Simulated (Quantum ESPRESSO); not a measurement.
# The band structure of WTe₂

A single layer of WTe₂ with a hexagonal cell, 3.6 Å from its lowest to its highest nuclei, a = 3.563 Å in the plane. These bands were calculated in Quantum ESPRESSO with the PBE functional and spin–orbit coupling (a plane-wave cutoff of 1197 eV). Dots are the computed points. Zero is the top of the valence band.

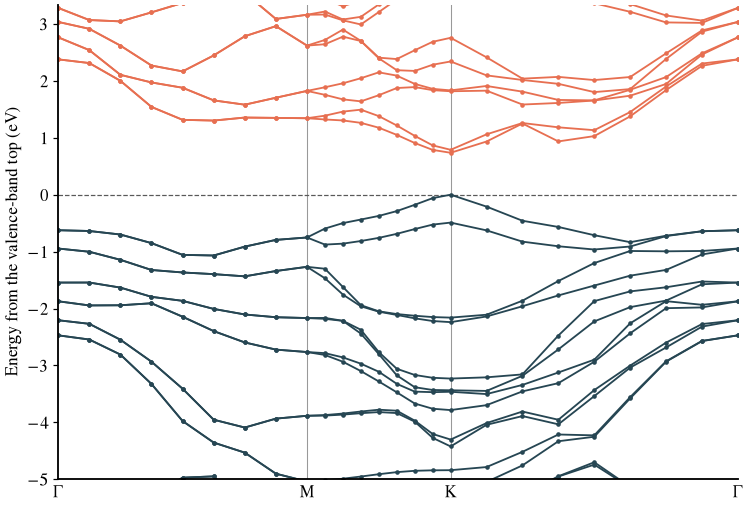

Both band edges lie at K on this path. The gap is 0.74 eV and direct on this path, to within 0.01 eV. Gaps from PBE tend to fall short of measured ones, often by a third or more.

| point | highest filled (eV) | lowest empty (eV) | difference (eV) |
| --- | --- | --- | --- |
| Γ | −0.62 | 2.38 | 3.00 |
| M | −0.75 | 1.34 | 2.10 |
| K | 0.00 | 0.74 | 0.74 |

Wall times in the study that this comes from, which may hold more runs than are used here (Quantum ESPRESSO's pw.x, PBE, spin-orbit, Te2W, 3 atoms, cutoff 88 Ry), all on 4 MPI ranks of Arm Neoverse V1, shared host:

| run | k-mesh | wall time |
| --- | --- | --- |
| SCF | 12×12×1 | 6.9 min |
| bands at fixed density | – | 2.1 min |

Each time is that of one step. Some steps read the files of earlier runs, which need not all be listed here.

[This study's Quantum ESPRESSO runs used version 7.5.]
